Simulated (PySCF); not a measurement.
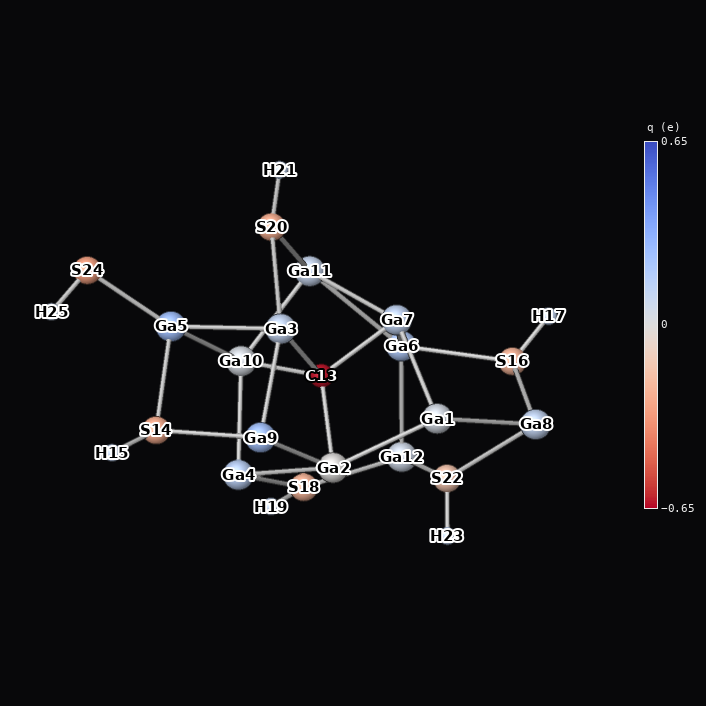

Atoms are coloured by their IAO charges. Computed geometry: GFN1-xTB optimisation. No frequency run is at hand to confirm it as a minimum. Properties computed with PBE0/def2-SVP, gas phase (PySCF 2.14.0).

Give the IAO charges atom by atom.

```csv
atom,value (e)
Ga1,0.04
Ga2,−0.01
Ga3,0.11
Ga4,0.14
Ga5,0.24
Ga6,0.18
Ga7,0.12
Ga8,0.12
Ga9,0.23
Ga10,0.03
Ga11,0.10
Ga12,0.06
C13,−0.63
S14,−0.25
H15,0.11
S16,−0.22
H17,0.11
S18,−0.22
H19,0.10
S20,−0.25
H21,0.11
S22,−0.16
H23,0.12
S24,−0.29
H25,0.10
```

The geometry is semi-empirical. Around Ga such bond lengths and angles can be off by a tenth of an ångström or more and by several degrees, and values that hang on the shape move with them.

The PySCF run behind this (25 atoms in its input) took 7.1 min on 4 threads of Arm Neoverse N1, with a peak memory of 4.1 GiB. The host was shared, so the time is rough.
